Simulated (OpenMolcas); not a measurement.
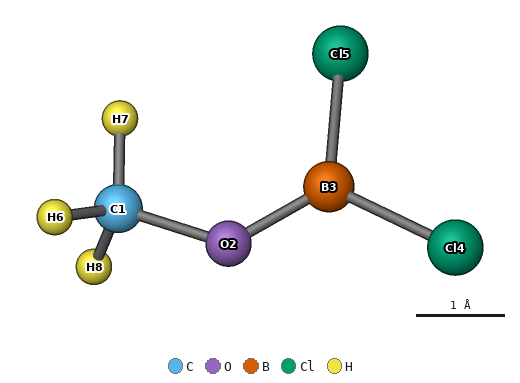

Fig. 1: The input geometry (ball-and-stick view, seen at a tilt; atoms are numbered from 1 in the order of the input). Bond lengths as drawn: B–Cl 1.75 to 1.76 Å, B–O 1.33 Å, C–H 1.09 Å and C–O 1.42 Å.

## Excited-state calculation, with input and output: CH$_{3}$BCl$_{2}$O (part 1 of 3)

System: CH$_{3}$BCl$_{2}$O, SMILES COB(Cl)Cl.
Method: CASPT2/ANO-S-VDZP (OpenMolcas 26.06).

Some settings of this run were made unusual or wrong on purpose. The geometry comes from this level: PBE0-D4/def2-TZVP.

## Input file
```
* CH3BCl2O CASPT2

&GATEWAY
 COORD=mol.xyz
 BASIS=ANO-S-VDZP
 GROUP=NoSym
 RICD

&SEWARD

&RASSCF
 FILEORB=$CurrDir/step2.RasOrb
 SPIN=1
 NACTEL=2 0 0
 INACTIVE=27
 RAS2=2
 CIROOT=3 3 1
 ORBLISTING=Nothing
 ORBAPPEAR=Compact
 Active=4

&CASPT2
 MULTISTATE=all
```

## File mol.xyz
```
8

C     -0.173000    -0.644100     0.940400
O      0.000100    -0.547100    -0.462300
B      0.213000     0.573500    -1.147500
Cl     0.382900     0.455700    -2.887600
Cl     0.331800     2.160700    -0.389600
H      0.452100    -1.462400     1.297300
H      0.104200     0.282000     1.445200
H     -1.218800    -0.875400     1.148200
```

Hardware: 1 thread of Intel Xeon @ 2.50GHz (Skylake/Cascade Lake), 96 GiB of memory available, shared host.

Launch command:
```bash
export MOLCAS_MEM=1860
pymolcas step12.inp > step12.log
```

## Output
```
--- Start Module: gateway ---

                                              &GATEWAY

                       available to each process: 1.9 GB of memory, 1 thread

++    Symmetry information:
      ---------------------

                    Character Table for C1

                             E
                    a        1  x, y, xy, Rz, z, xz, Ry, yz, Rx, I
--

++    Basis set information:
      ----------------------

      Basis set label: C.ANO-S...3S2P1D.

      Electronic valence basis set:
      ------------------
      Associated Effective Charge   6.000000 au
      Associated Actual Charge      6.000000 au
      Nuclear Model: Point charge

      Shell  nPrim  nBasis  Cartesian Spherical Contaminant
         s      10       3        X
         p       6       2        X
         d       3       1                 X

      Basis set label: O.ANO-S...3S2P1D.

      Electronic valence basis set:
      ------------------
      Associated Effective Charge   8.000000 au
      Associated Actual Charge      8.000000 au
      Nuclear Model: Point charge

      Shell  nPrim  nBasis  Cartesian Spherical Contaminant
         s      10       3        X
         p       6       2        X
         d       3       1                 X

      Basis set label: B.ANO-S...3S2P1D.

      Electronic valence basis set:
      ------------------
      Associated Effective Charge   5.000000 au
      Associated Actual Charge      5.000000 au
      Nuclear Model: Point charge

      Shell  nPrim  nBasis  Cartesian Spherical Contaminant
         s      10       3        X
         p       6       2        X
         d       3       1                 X

      Basis set label: CL.ANO-S...4S3P1D.

      Electronic valence basis set:
      ------------------
      Associated Effective Charge  17.000000 au
      Associated Actual Charge     17.000000 au
      Nuclear Model: Point charge

      Shell  nPrim  nBasis  Cartesian Spherical Contaminant
         s      13       4        X
         p      10       3        X
         d       4       1                 X

      Basis set label: H.ANO-S...2S1P.

      Electronic valence basis set:
      ------------------
      Associated Effective Charge   1.000000 au
      Associated Actual Charge      1.000000 au
      Nuclear Model: Point charge

      Shell  nPrim  nBasis  Cartesian Spherical Contaminant
         s       7       2        X
         p       3       1        X
--

++    Molecular structure info:
      -------------------------

                    ************************************************
                    **** Cartesian Coordinates / bohr, angstrom ****
                    ************************************************

     Center  Label                x              y              z                     x              y              z
        1      C1              -0.326923      -1.217173       1.777098             -0.173000      -0.644100       0.940400
        2      O2               0.000189      -1.033869      -0.873620              0.000100      -0.547100      -0.462300
        3      B3               0.402512       1.083758      -2.168461              0.213000       0.573500      -1.147500
        4      CL4              0.723576       0.861148      -5.456773              0.382900       0.455700      -2.887600
        5      CL5              0.627011       4.083131      -0.736237              0.331800       2.160700      -0.389600
        6      H6               0.854345      -2.763535       2.451542              0.452100      -1.462400       1.297300
        7      H7               0.196909       0.532903       2.731032              0.104200       0.282000       1.445200
        8      H8              -2.303198      -1.654266       2.169784             -1.218800      -0.875400       1.148200

                    ***************************************
                    *    InterNuclear Distances / bohr    *
                    ***************************************

               1 C1            2 O2            3 B3            4 CL4           5 CL5           6 H6
    1 C1       0.000000
    2 O2       2.677109        0.000000
    3 B3       4.625342        2.514522        0.000000
    4 CL4      7.599465        5.011953        3.311440        0.000000
    5 CL5      5.943069        5.157080        3.331352        5.716114        0.000000
    6 H6       2.059492        3.844221        6.029116        8.700395        7.555823        0.000000
    7 H7       2.060862        3.935352        4.934647        8.211290        4.981071        3.372957
    8 H8       2.061775        3.866884        5.799828        8.582135        7.067447        3.358563

               7 H7            8 H8
    7 H7       0.000000
    8 H8       3.368864        0.000000

                    *******************************************
                    *    InterNuclear Distances / angstrom    *
                    *******************************************

               1 C1            2 O2            3 B3            4 CL4           5 CL5           6 H6
    1 C1       0.000000
    2 O2       1.416665        0.000000
    3 B3       2.447626        1.330628        0.000000
    4 CL4      4.021464        2.652211        1.752339        0.000000
    5 CL5      3.144937        2.729009        1.762875        3.024837        0.000000
    6 H6       1.089836        2.034274        3.190471        4.604051        3.998369        0.000000
    7 H7       1.090561        2.082498        2.611303        4.345227        2.635869        1.784892
    8 H8       1.091045        2.046267        3.069137        4.541470        3.739932        1.777275

               7 H7            8 H8
    7 H7       0.000000
    8 H8       1.782726        0.000000

                    **************************************
                    *    Valence Bond Angles / degree    *
                    **************************************
                          Atom centers                 Phi
                      2 O2       1 C1       6 H6       107.79
                      2 O2       1 C1       7 H7       111.66
                      2 O2       1 C1       8 H8       108.68
                      6 H6       1 C1       7 H7       109.89
                      6 H6       1 C1       8 H8       109.16
                      7 H7       1 C1       8 H8       109.60
                      1 C1       2 O2       3 B3       125.95

           ***************************************************************
           *              Valence Dihedral Angles / degree               *
           ***************************************************************
                    Atom centers                       Phi1     Phi2     Theta
           3 B3       2 O2       1 C1       6 H6        125.95   107.79  -133.42
           3 B3       2 O2       1 C1       7 H7        125.95   111.66   -12.63
           3 B3       2 O2       1 C1       8 H8        125.95   108.68   108.39
--

            Nuclear Potential Energy            258.74413112 au

--- Stop Module: gateway /rc=_RC_ALL_IS_WELL_ ---

--- Start Module: seward ---

                                              &SEWARD

                       available to each process: 1.9 GB of memory, 1 thread

               SEWARD will generate:
                  Multipole Moment integrals up to order  2
                  Kinetic Energy integrals
                  Nuclear Attraction integrals (point charge)
                  One-Electron Hamiltonian integrals
                  Velocity integrals
                  Orbital angular momentum around (  0.4151   1.3376  -2.0156 )
                  Velocity quadrupole around (  0.4151   1.3376  -2.0156 )
                  RI decomposed two-electron repulsion integrals stored Cholesky style
                   - acCD auxiliary basis
                   - CD Threshold:   1.00E-04

                   Integrals are discarded if absolute value <: 1.00E-14
                   Integral cutoff threshold is set to       <: 1.00E-16

            Nuclear Potential Energy            258.74413112 au

      Basis set specifications :
      Symmetry species         a
      Basis functions           93

--- Stop Module: seward /rc=_RC_ALL_IS_WELL_ ---
--- Module seward spent 2 seconds ---

--- Start Module: rasscf ---

                                              &RASSCF

                       available to each process: 1.9 GB of memory, 1 thread

      Header of the ONEINT file:
      --------------------------

      OrdInt status: non-squared

      Cartesian coordinates in angstrom:
      -----------------------------------------------------
      No.  Label        X            Y            Z
      -----------------------------------------------------
       1   C1        -0.17300000  -0.64410000   0.94040000
       2   O2         0.00010000  -0.54710000  -0.46230000
       3   B3         0.21300000   0.57350000  -1.14750000
       4   CL4        0.38290000   0.45570000  -2.88760000
       5   CL5        0.33180000   2.16070000  -0.38960000
       6   H6         0.45210000  -1.46240000   1.29730000
       7   H7         0.10420000   0.28200000   1.44520000
       8   H8        -1.21880000  -0.87540000   1.14820000
      -----------------------------------------------------
      Nuclear repulsion energy =  258.74413112

++    Wave function specifications:
      -----------------------------

      Number of closed shell electrons          54
      Number of electrons in active shells       2
      Max number of holes in RAS1 space          0
      Max nr of electrons in RAS3 space          0
      Number of inactive orbitals               27
      Number of active orbitals                  2
      Number of secondary orbitals              64
      Spin quantum number                      0.0
      State symmetry                             1
--

++    Orbital specifications:
      -----------------------

      Symmetry species                           1
                                                 a
      Frozen orbitals                            0
      Inactive orbitals                         27
      Active orbitals                            2
      RAS1 orbitals                              0
      RAS2 orbitals                              2
      RAS3 orbitals                              0
      Secondary orbitals                        64
      Deleted orbitals                           0
      Number of basis functions                 93
--

++    CI expansion specifications:
      ----------------------------

      Number of CSFs                             3
      Number of spin combinations                3
      Number of determinants                     4
      Number of root(s) required                 3
      Root chosen for geometry opt.              3
      CI roots used                              1     2     3
      weights                                0.333 0.333 0.333
      highest root included in the CI            3
      max. size of the explicit Hamiltonian      3
--

++    Optimization specifications:
      ----------------------------

      RASSCF algorithm: LK RI/DF
      Maximum number of macro iterations       200
      Maximum number of SX iterations          100
      Threshold for RASSCF energy            1.000E-08
      Threshold for max MO rotation          1.000E-01
      Threshold for max BLB element          1.000E-04
      Level shift parameter                  5.000E-01
      Make Quasi-Newton update
--

      The MO-coefficients are taken from the file:
      step2.RasOrb
      Title: RASSCF average (pseudo-natural) orbitals

      Total molecular charge    0.00

      ************************************************************************************************************************
      *                                            Wave function control section                                             *
      ************************************************************************************************************************

                                         RASSCF iterations: Energy and convergence statistics
                                         ----------------------------------------------------

          iter iter root      energy       change     param      element    value   shift minimum  type update hh:mm:ss
 Nr of preliminary CI iterations:   1
      Total energies have been shifted. Add                -1000.00 au
        1   1    3    0   -57.97182131    0.00E+00   1.03E-05   29  38 1  6.85E-06   0.24   0.00    SX    NO    0:00:00
        2   1    3    0   -57.97182131   -1.17E-09   1.02E-05   27  28 1 -6.15E-06   0.24   0.00    SX    NO    0:00:00
        3   1    3    0   -57.97182131   -7.04E-10   9.12E-06   27  28 1 -5.56E-06   0.24   0.00    SX    NO    0:00:00
        4   1    3    0   -57.97182131   -5.16E-10   9.03E-06   27  28 1 -5.47E-06   0.24   0.00    SX    NO    0:00:00
      Convergence after  4 iterations
        5   1    3    0   -57.97182131   -4.19E-10   9.03E-06   27  28 1 -5.20E-06   0.24   0.00    SX    NO    0:00:00

      ************************************************************************************************************************
                                                      Wave function printout:
                       occupation of active orbitals, and spin coupling of open shells (u,d: Spin up or down)
      ************************************************************************************************************************

      Note: transformation to natural orbitals
      has been made, which may change the order of the CSFs.

      printout of CI-coefficients larger than  0.05 for root  1
      energy=   -1058.316185
      conf/sym  11     Coeff  Weight
             1  20   0.72216 0.52152
             2  ud  -0.63564 0.40404
             3  02   0.27284 0.07444

      printout of CI-coefficients larger than  0.05 for root  2
      energy=   -1058.021958
      conf/sym  11     Coeff  Weight
             1  20  -0.63061 0.39766
             2  ud  -0.44287 0.19614
             3  02   0.63734 0.40620

      printout of CI-coefficients larger than  0.05 for root  3
      energy=   -1057.577321
      conf/sym  11     Coeff  Weight
             1  20   0.28428 0.08082
             2  ud   0.63232 0.39983
             3  02   0.72066 0.51936

      Natural orbitals and occupation numbers for root  1
      sym 1:   1.999950   0.000050

      Natural orbitals and occupation numbers for root  2
      sym 1:   0.990480   1.009520

      Natural orbitals and occupation numbers for root  3
      sym 1:   0.000049   1.999951

      ************************************************************************************************************************
      *                                                    Final results                                                     *
      ************************************************************************************************************************

++    Final optimization conditions:
      ------------------------------
```

Cost: the OpenMolcas run behind this (8 atoms in its input) took 14 s on one thread of Intel Xeon Platinum 8259CL (Skylake/Cascade Lake). The machine was shared with other jobs, which can slow a run.
